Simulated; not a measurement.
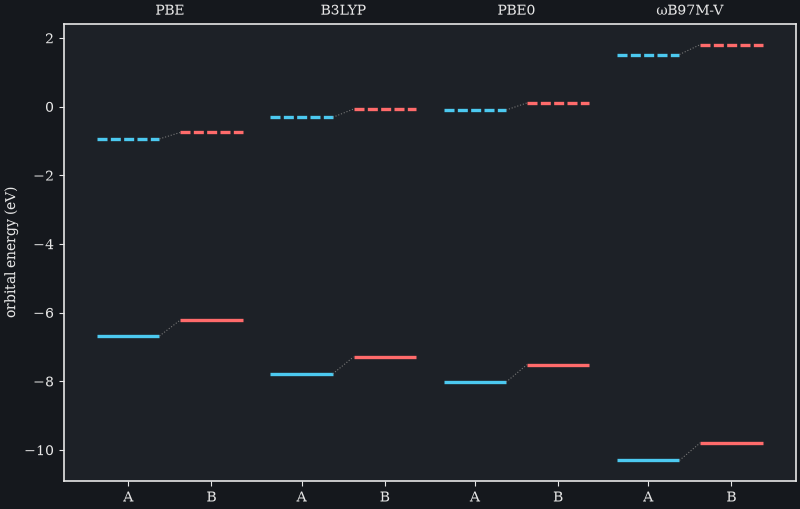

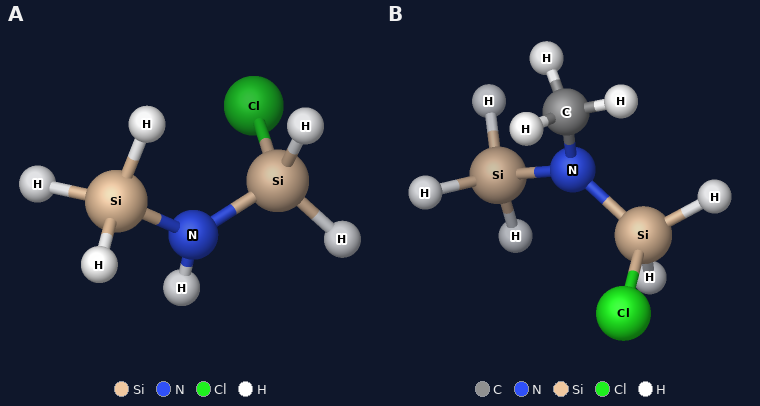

One change: A, Si₂NH₆Cl (SMILES [SiH3]N[SiH2]Cl), becomes B, CH₈ClNSi₂ (SMILES CN([SiH3])[SiH2]Cl). H on N is replaced by CH₃. HOMO (solid) and LUMO (dashed) computed in def2-TZVPP at PBE0-D4/def2-TZVP geometries, both minima by their frequencies, gas phase. Empty levels above zero depend strongly on the basis.

Q: What does the change do to HOMO and LUMO?

A: PBE: the HOMO rises by 0.46 eV, the LUMO rises by 0.19 eV, and the separation goes from 5.74 to 5.47 eV. B3LYP: the HOMO rises by 0.49 eV, the LUMO rises by 0.24 eV, and the separation goes from 7.47 to 7.22 eV. PBE0: the HOMO rises by 0.51 eV, the LUMO rises by 0.20 eV, and the separation goes from 7.93 to 7.62 eV. ωB97M-V: the HOMO rises by 0.51 eV, the LUMO rises by 0.29 eV, and the separation goes from 11.82 to 11.60 eV.

Q: Do the functionals agree on the effect?

A: They agree on the direction for both levels; the HOMO shift lies between 0.46 and 0.51 eV and the LUMO shift between 0.19 and 0.29 eV, while the separations themselves differ by up to 6.1 eV between functionals.

Caveats: one conformer of each flexible molecule.
